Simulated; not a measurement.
# Simulated STM of Cu(110)-(3x1)-Pb surface alloy, part 2 of 3

Wanted: filled- and empty-state images of Cu(110)-(3x1)-Pb surface alloy.

Plane-wave DFT, PBE, built-in PAW (the session's first sound run).

So far, work function, upper face (eV): step 2 (relaxing the slab) 4.12.

## Step 3: Band densities for the images

This step: plane-wave DFT, PBE, built-in PAW; Tersoff-Hamann images.

In the Tersoff-Hamann model the current follows the density of the states between the Fermi level and the bias, at the tip's place. That density is a faint tail, so the mesh is dense, empty bands are added and converged tightly, and narrow windows give the spectrum.

input.yaml reads:

```yaml
crystal:
  lattice:
    - [3.61, 0.0, 0.0]
    - [0.0, 7.6579664403, 0.0]
    - [0.0, 0.0, 22.6293109602]
  atoms:
    - { symbol: Cu, position: [0.0, 1.7e-09, 0.3756190374] }
    - { symbol: Cu, position: [0.0, 0.3333333317, 0.3756190374] }
    - { symbol: Cu, position: [0.0, 0.6666666667, 0.3756190374] }
    - { symbol: Cu, position: [0.5, 0.1666666667, 0.4320205665] }
    - { symbol: Cu, position: [0.5, 0.5000000017, 0.4320205665] }
    - { symbol: Cu, position: [0.5, 0.8333333317, 0.4320205665] }
    - { symbol: Cu, position: [0.0, -0.0013027349, 0.4881171869] }
    - { symbol: Cu, position: [0.0, 0.3346360683, 0.4881171869] }
    - { symbol: Cu, position: [0.0, 0.6666666667, 0.4904718006] }
    - { symbol: Cu, position: [0.5, 0.1666666667, 0.5457743012] }
    - { symbol: Cu, position: [0.5, 0.5004121339, 0.5470276872] }
    - { symbol: Cu, position: [0.5, 0.8329211994, 0.5470276872] }
    - { symbol: Cu, position: [0.0, 0.0052177431, 0.5983311991] }
    - { symbol: Cu, position: [0.0, 0.3281155903, 0.5983311991] }
    - { symbol: Pb, position: [0.0, 0.6666666667, 0.6345161079] }
kpoints:
  mp_grid: { grid: [16, 8, 1] }
hamiltonian:
  xc: pbe
scf:
  occupations: { method: fermi_dirac, width: 0.05 }
  convergence: { dr2_threshold: 1.0e-09 }
  n_extra_bands: 30
efield:
  axis: 3
  dipole_correction: true
  ramp_position: 0.97
  ramp_width: 0.06
output:
  band_densities:
    - { e_range: [-0.3, 0] }
    - { e_range: [-1.0, 0] }
    - { e_range: [-2.0, 0] }
    - { e_range: [0, 0.3] }
    - { e_range: [0, 1.0] }
    - { e_range: [0, 2.0] }
    - { e_range: [-2.0, -1.8] }
    - { e_range: [-1.8, -1.6] }
    - { e_range: [-1.6, -1.4] }
    - { e_range: [-1.4, -1.2] }
    - { e_range: [-1.2, -1.0] }
    - { e_range: [-1.0, -0.8] }
    - { e_range: [-0.8, -0.6] }
    - { e_range: [-0.6, -0.4] }
    - { e_range: [-0.4, -0.2] }
    - { e_range: [-0.2, 0.0] }
    - { e_range: [0.0, 0.2] }
    - { e_range: [0.2, 0.4] }
    - { e_range: [0.4, 0.6] }
    - { e_range: [0.6, 0.8] }
    - { e_range: [0.8, 1.0] }
    - { e_range: [1.0, 1.2] }
    - { e_range: [1.2, 1.4] }
    - { e_range: [1.4, 1.6] }
    - { e_range: [1.6, 1.8] }
    - { e_range: [1.8, 2.0] }
  band_residual_tolerance: 0.0001
  dos: { projected: true, e_range: [-5, 4] }
  write_potential: true
  write_density: true
  volumetric_format: npy
```

On the command line:

```bash
> dft run input.yaml --threads 4 --pin off --max-ram 12288MiB --backend cpu --events-out ev --progress --plain --runs-dir out
```

Numbers of over 12 decimals in the logs are rounded to 6 here.

Output:

```text
[...]
Crystal: 15 atoms, lattice volume = 625.593 Å³
Basis set: ecut = 420 eV, 12171 PW (Γ)
Bands: 170, of which v1, the nominal top of the filled ones, is band 140 counted from 1 (139 counted from 0)
Symmetry: 4 space group operations
[...]
k-points: 45 of 128
[...]
SCF iter   1: F=—  HF=-104654.153208 eV  |F-HF|=—  |Δ(HF+E_count)|=         —  Δρ=2.49e-3  dr2=3.28e-1  ethr=1.77e-3  p=0.014 e·Å  D=4.08e-3 V/Å  ΔV_dip=-0.09 eV  dr2_dipole=9.10e-2  V_vac-E_F(+/−)=4.14/4.23 eV  ⟨swp⟩=8.1  Hψ=33216  notcnv=0  defer=562
[...]
SCF iter  14: F=-104654.153972 eV  HF=-104654.153972 eV  |F-HF|=6.98e-10  |Δ(HF+E_count)|=   6.97e-9  Δρ=1.19e-7  dr2=1.06e-10  ethr=1.00e-12  p=0.053 e·Å  D=1.52e-2 V/Å  ΔV_dip=-0.34 eV  dr2_dipole=2.88e-12  V_vac-E_F(+/−)=4.10/4.45 eV  ⟨swp⟩=5.6  Hψ=19217  notcnv=0
SCF 1 converged in 14 iterations: F = -104654.153972 eV  dr2 = 1.06e-10
[...]
WARN: The output density's exchange-correlation potential varies sharply where the density is thin. Do not read a vacuum level from v_tot or v_xc, or from such a field of the output density. On a cell that repeats whose density bears no net charge and no dipole along the vacuum's axis use v_es (v_loc + v_h of the components); under efield.dipole_correction with no amplitude use v_es + v_field, which holds any externa [...]
SCF converged after 14 iterations
Free energy (F): -104654.153972 eV
[...]
Internal energy: -104654.108119 eV  (E = F + TS)
E sigma→0 (E₀):  -104654.131046 eV
Entropy (-TS):   -0.045854 eV (-3.057 meV/atom)
Fermi energy:    2.022969 eV
Dipole field:    D = 0.015222 V/Å  (p = 0.052627 e·Å, saw-weighted, corrected)
Work function:   Φ+ = 4.1043 eV   Φ− = 4.4488 eV
[...]
--- Band table (eV; the first three rows and the last of 45) ---
  k-point 0: bands = [... 136 lower, 0.6207, 0.6775, 1.1852, 1.5498, 2.0226, 3.2913, 4.0184, 4.5238, ... 26 higher]
  k-point 1: bands = [... 136 lower, 0.6538, 0.7407, 1.1213, 1.5538, 2.2047, 3.2307, 3.8976, 4.5905, ... 26 higher]
  k-point 2: bands = [... 136 lower, 0.7829, 1.0092, 1.1451, 1.6070, 2.5401, 3.1188, 3.4627, 3.9874, ... 26 higher]
  k-point 44: bands = [... 136 lower, 1.2047, 1.2625, 1.5889, 1.6377, 1.8363, 2.3443, 2.5815, 2.9312, ... 26 higher]
--- Band densities, each state counted as filled ---
  window                                       electrons  max residual (eV)  cut levels
  e_range: [-0.3, 0]                            1.718750             4.3e-6           0
  e_range: [-1, 0]                              6.281250             4.3e-6           0
  e_range: [-2, 0]                             48.718750             4.3e-6           0
  e_range: [0, 0.3]                             1.437500             4.7e-5           0
  e_range: [0, 1]                               4.843750             4.9e-5           0
  e_range: [0, 2]                              10.062500             4.9e-5           0
  e_range: [-2, -1.8]                          11.828125             1.8e-6           0
  e_range: [-1.8, -1.6]                        13.734375             2.0e-6           0
  e_range: [-1.6, -1.4]                        12.750000             2.1e-6           0
  e_range: [-1.4, -1.2]                         2.828125             1.8e-6           0
  e_range: [-1.2, -1]                           1.296875             1.9e-6           0
  e_range: [-1, -0.8]                           1.203125             2.0e-6           0
  e_range: [-0.8, -0.6]                         1.593750             2.0e-6           0
  e_range: [-0.6, -0.4]                         1.125000             2.1e-6           0
  e_range: [-0.4, -0.2]                         1.156250             2.1e-6           0
  e_range: [-0.2, 0]                            1.203125             4.3e-6           0
  e_range: [0, 0.2]                             0.765625             4.0e-5           0
  e_range: [0.2, 0.4]                           1.062500             4.9e-5           0
  e_range: [0.4, 0.6]                           1.140625             4.8e-5           0
  e_range: [0.6, 0.8]                           0.812500             4.2e-5           0
  e_range: [0.8, 1]                             1.062500             4.5e-5           0
  e_range: [1, 1.2]                             0.796875             4.6e-5           0
  e_range: [1.2, 1.4]                           1.187500             4.0e-5           0
  e_range: [1.4, 1.6]                           1.078125             4.1e-5           0
  e_range: [1.6, 1.8]                           0.875000             4.1e-5           0
  e_range: [1.8, 2]                             1.281250             4.2e-5           0
```

It took 3.8 min on 4 threads of Intel Xeon Platinum 8488C (Sapphire Rapids), shared host; peak memory 5.8 GiB; 15 min of CPU time.

This step gave:

| Property | Result |
| --- | --- |
| energy at zero smearing | -104654.1310 eV |
| work function, upper face | 4.104 eV |
| work function, lower face | 4.449 eV |
| dipole along the normal | 0.05263 e·Å |
| decay constant at -0.3 V | 1.081 Å⁻¹ |
| decay constant at -1 V | 1.125 Å⁻¹ |
| decay constant at -2 V | 1.157 Å⁻¹ |
| decay constant at +0.3 V | 1.055 Å⁻¹ |
| decay constant at +1 V | 1.043 Å⁻¹ |
| decay constant at +2 V | 0.9067 Å⁻¹ |
| step between the vacuum levels | -0.3445 eV |

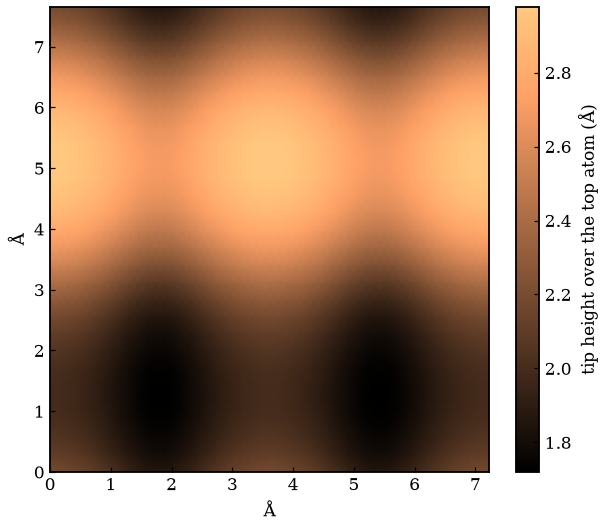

Tip height over the top atom over a1 and a2. Constant current at the density 2.231e-04 e/Å^3, sample bias +0.3 V. The cell is repeated, with its origin at the lower left corner.

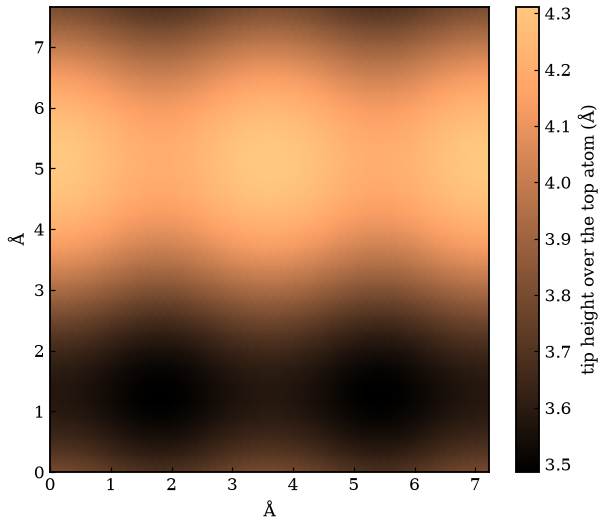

Tip height over the top atom over a1 and a2. Constant current at the density 1.017e-05 e/Å^3, sample bias +0.3 V. The cell is repeated, with its origin at the lower left corner.

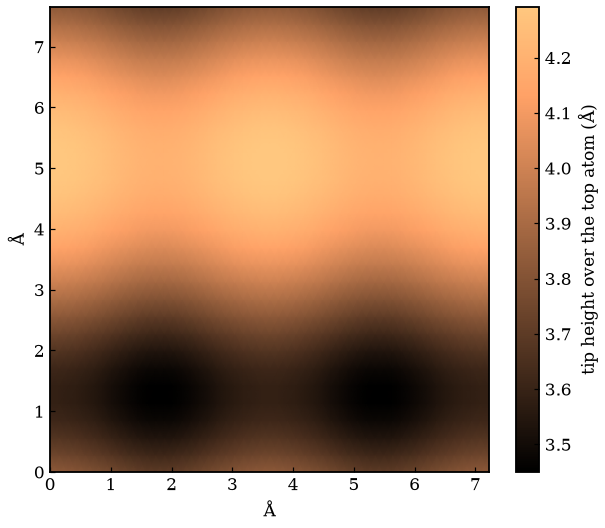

Tip height over the top atom over a1 and a2. Constant current at the density 3.028e-05 e/Å^3, sample bias +1 V. The cell is repeated, with its origin at the lower left corner.

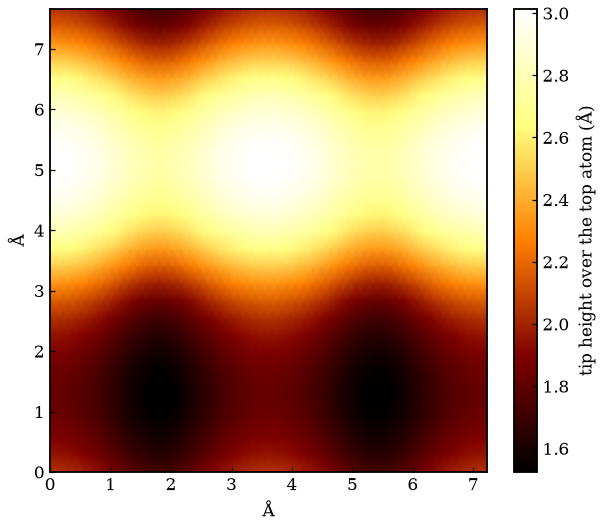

Tip height over the top atom over a1 and a2. Constant current at the density 6.019e-04 e/Å^3, sample bias -1 V. The cell is repeated, with its origin at the lower left corner.

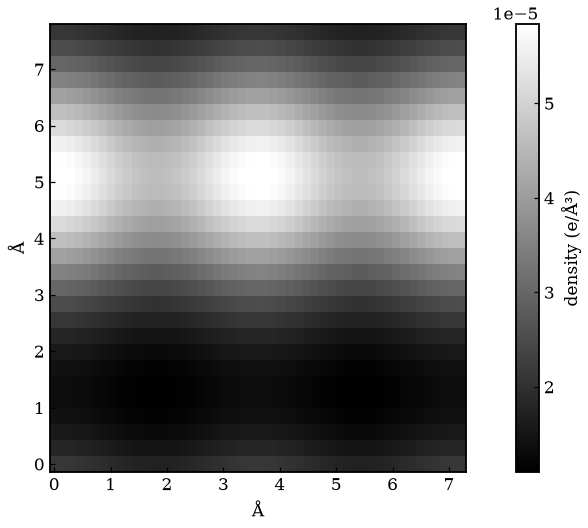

Density over a1 and a2. Constant height 4 Å over the top atom, sample bias +1 V. The cell is repeated, with its origin at the lower left corner.

Local density of states 4 A over the top atom against energy, zero at the Fermi level; values in e/(Å³ eV):

```
energy (eV)  mean over the cell  over Pb (atom 15)  over Cu (atom 13)
      -1.90              6.1e-6             1.4e-5             4.5e-6
      -1.70              9.3e-6             2.6e-5             3.9e-6
      -1.50              4.9e-6             1.3e-5             2.6e-6
      -1.30              3.4e-6             7.4e-6             2.3e-6
      -1.10              5.6e-6             5.3e-6             6.1e-6
      -0.90              7.6e-6             1.6e-5             4.7e-6
      -0.70              1.0e-5             3.0e-5             4.4e-6
      -0.50              2.3e-5             5.7e-5             1.1e-5
      -0.30              3.2e-5             7.9e-5             1.6e-5
      -0.10              3.5e-5             8.7e-5             1.8e-5
       0.10              1.7e-5             3.7e-5             1.2e-5
       0.30              4.2e-5             8.8e-5             2.7e-5
       0.50              3.8e-5             7.5e-5             2.9e-5
       0.70              1.7e-5             2.9e-5             1.3e-5
       0.90              3.7e-5             6.7e-5             2.5e-5
       1.10              3.6e-5             4.7e-5             3.8e-5
       1.30              7.7e-5             1.7e-4             4.4e-5
       1.50              6.8e-5             1.6e-4             3.5e-5
       1.70              5.4e-5             1.1e-4             3.8e-5
       1.90              2.2e-4             4.4e-4             1.3e-4
```

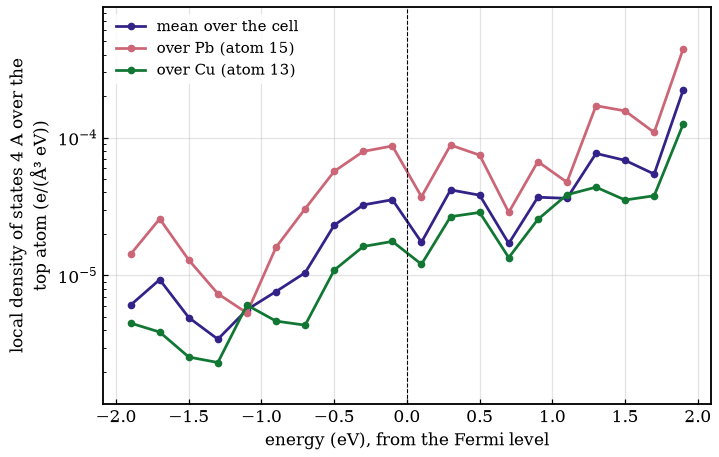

Local density of states 4 A over the top atom, plotted against energy.

States from 0 to 0.3 eV. Planar mean of the window's density against height over the top atom:

```
height over the top atom (Å)  planar mean of the window's density (e/Å³)
                        1.50                                     0.00144
                        1.75                                      9.3e-4
                        2.00                                      5.9e-4
                        2.25                                      3.6e-4
                        2.50                                      2.2e-4
                        2.75                                      1.4e-4
                        3.00                                      8.2e-5
                        3.25                                      4.9e-5
                        3.50                                      2.9e-5
                        3.75                                      1.7e-5
                        4.00                                      1.0e-5
                        4.25                                      6.0e-6
                        4.50                                      3.5e-6
                        4.75                                      2.1e-6
                        5.00                                      1.2e-6
                        5.25                                      7.0e-7
                        5.50                                      4.1e-7
                        5.75                                      2.4e-7
                        6.00                                      1.4e-7
                        6.25                                      8.2e-8
                        6.50                                      4.8e-8
                        6.75                                      2.8e-8
```

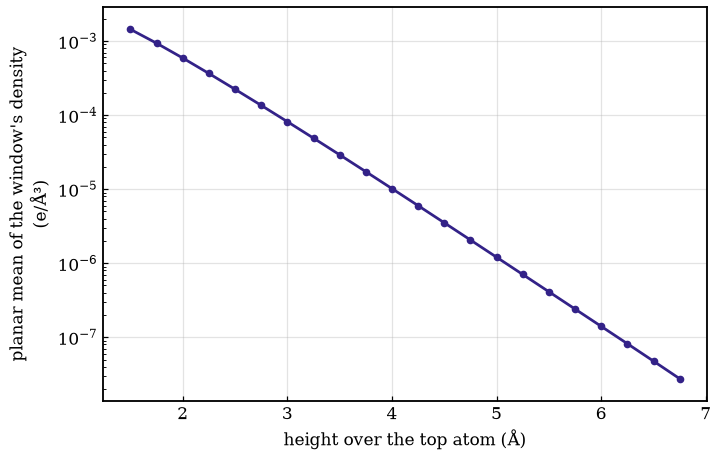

Planar mean of the window's density, plotted against height over the top atom.

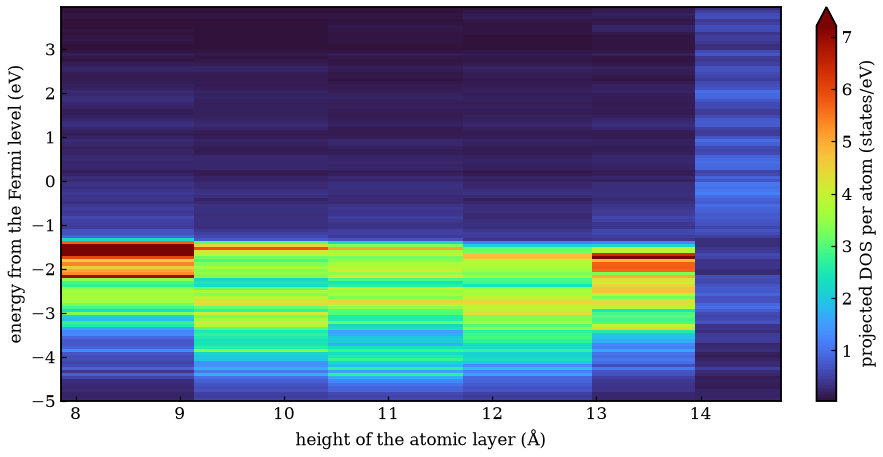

Projected DOS per atom over height of the atomic layer and energy from the Fermi level. Layers: Cu3 Cu3 Cu3 Cu3 Cu2 Pb from below.

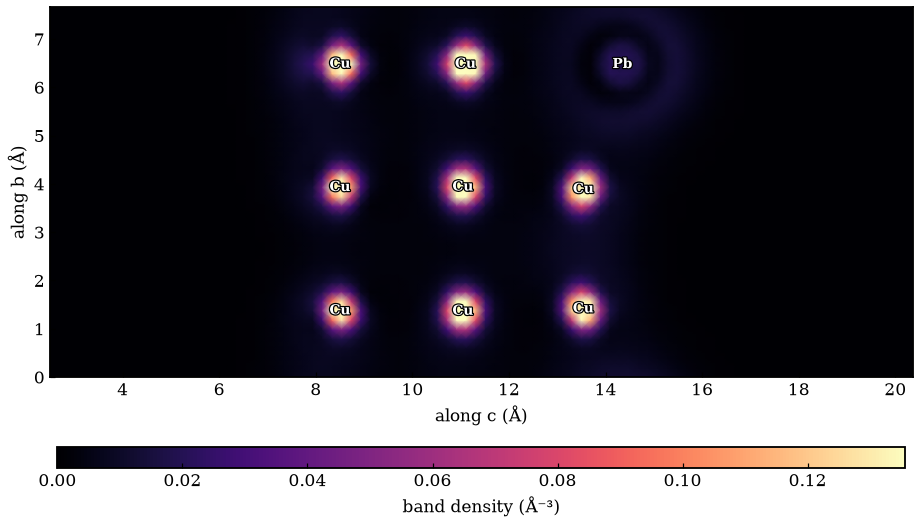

Band density in the cb plane at fractional x = 0.000, with atoms of Cu and Pb within 0.2 Å of it. The map starts off the cell's origin, so that atoms lie inside it. The far vacuum is left out of the map.

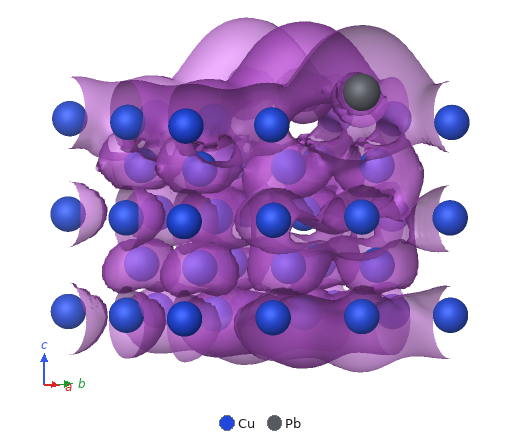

Surface of band density = 0.005 Å⁻³, which holds about 70 % of the integral of its size. 2×1×1 cells are drawn.

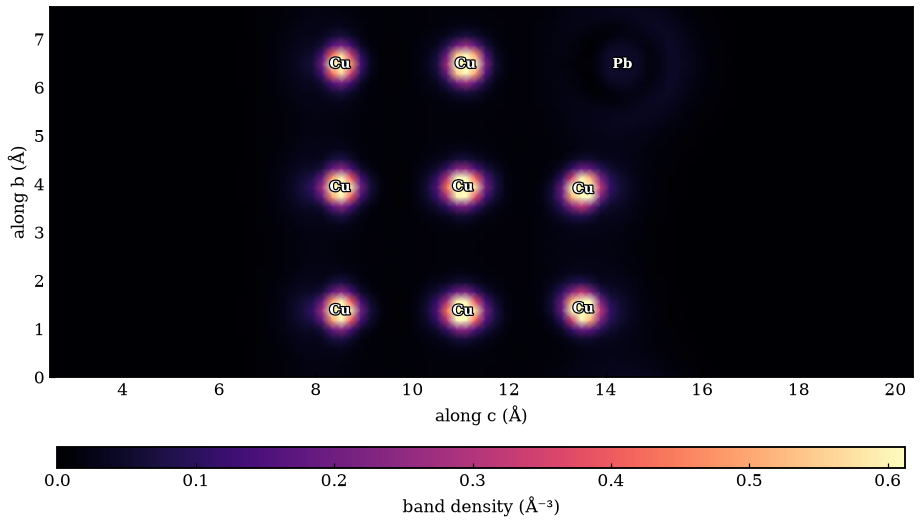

Band density in the cb plane at fractional x = 0.000, with atoms of Cu and Pb within 0.2 Å of it. The map starts off the cell's origin, so that atoms lie inside it. The far vacuum is left out of the map.

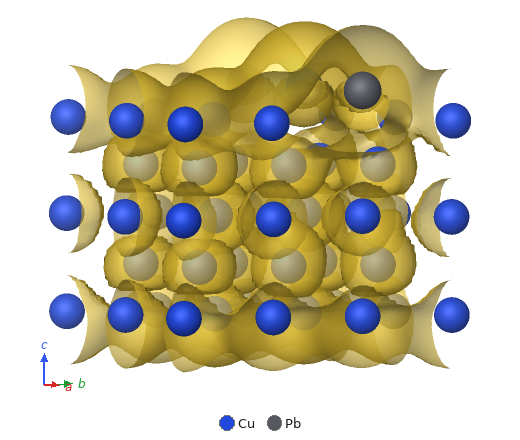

Surface of band density = 0.016 Å⁻³, which holds about 70 % of the integral of its size. 2×1×1 cells are drawn.

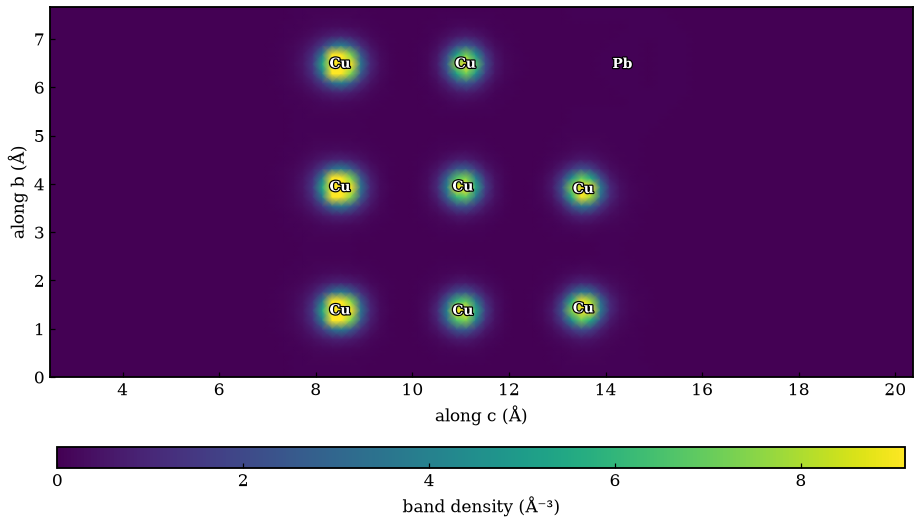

Band density in the cb plane at fractional x = 0.000, with atoms of Cu and Pb within 0.2 Å of it. The map starts off the cell's origin, so that atoms lie inside it. The far vacuum is left out of the map.

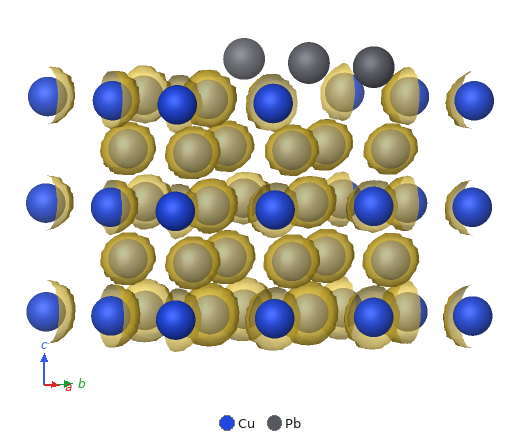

Surface of band density = 0.58 Å⁻³, which holds about 70 % of the integral of its size. 2×1×1 cells are drawn.

By hand: a state at energy E under a flat barrier decays with κ = 0.512 √(barrier in eV) Å⁻¹. For the window at +0.3 V the mean barrier is 4.10 − (+0.15) = 3.95 eV, so κ = 1.02 Å⁻¹ for states at the zone centre; the fit gives 1.05 Å⁻¹. It is larger, as for states with momentum along the surface, which decay faster.

Over the biases and setpoints the corrugation runs from 0.83 to 1.5 Å.

(Part 2 of 3 ends here.)

[Logs are printed without paths, hosts, clocks, repeated set-up lines and the standing remarks that a program may print on its own settings, such as how far it seeks lower states.]

[Hosts, paths, dates, database ids (printed as entryN), source tags and the programs' standing remarks are cut or masked in the printed files.]
